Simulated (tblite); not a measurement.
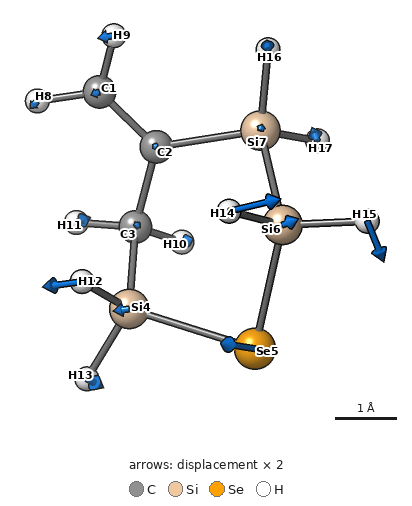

A relaxation of C3H10SeSi3. The starting structure is drawn; blue arrows show the displacements, 2 times their true length. The two geometries are superimposed by the best rigid fit.

The picture is a ball-and-stick view, seen at a tilt.

Computed with GFN2-xTB geometry optimisation, gas phase in tblite. 

> Describe the change and its energy.

After 86 geometry steps the energy has fallen by 6.89 kcal/mol. The atom that moves furthest after the best rigid fit is H14 (0.51 Å). By element the largest moves are H 0.51 Å, Se 0.48 Å, Si 0.17 Å, C 0.08 Å. Near-neighbour distances that change, for instance: Si6–Si7 2.226 → 2.328 Å, C3–Si4 1.859 → 1.915 Å, C2–Si7 1.854 → 1.894 Å, Se5–Si6 2.283 → 2.322 Å. Bond angles that change, for instance: Si4–Se5–Si6 92.0° → 102.4°, Se5–Si6–H15 110.3° → 101.5°, Si7–Si6–H15 109.7° → 117.7°.

The GFN2-xTB geometry optimisation behind this (17 atoms in its input) took 1.5 s of wall time on one thread of Arm Neoverse N1, with a peak memory of 0.18 GiB. The host was shared with other jobs, which can slow a run.
